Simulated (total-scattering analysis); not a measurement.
# Neighbours and bond angles in liquid Cu₆₈Ni₃₂

Liquid Cu₆₈Ni₃₂ at 1910 K, in a periodic box of 1000 atoms; classical molecular dynamics, EAM Cu-Ni potential (Onat and Durukanoglu, J. Phys.: Condens. Matter 26, 035404 (2014)). The density is 7.54 g/cm³. All curves are averages over 8.0 ps. How it was made: 1000 atoms placed at random at 7.95 g/cm³, melted at 2330 K for 8 ps, cooled at 50 K/ps. Whether it lies above its melting point isn't tested.

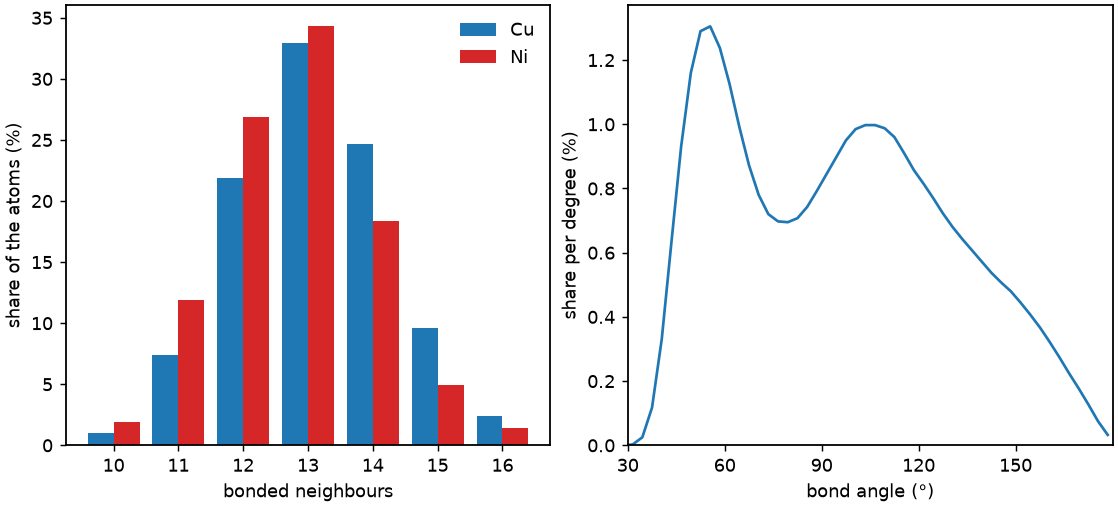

Two atoms count as bonded up to 3.56 Å for Cu–Cu, 3.54 Å for Cu–Ni and 3.42 Å for Ni–Ni, each the first minimum of its pair function. 33 % of the Cu atoms have 13 neighbours (13.11 on average). 34 % of the Ni atoms have 13 neighbours (12.74 on average). The angles between two bonds at an atom cluster around 55° and 105°. An angle near 60° belongs to three atoms that are all neighbours of one another, as in dense packings.

Values given without a source come from calculations.

Measured cost: 78 s on 1 thread of Arm Neoverse V2, shared host (LAMMPS, dynamics of 44897 steps in all, Cu169Ni81, 1000 atoms).
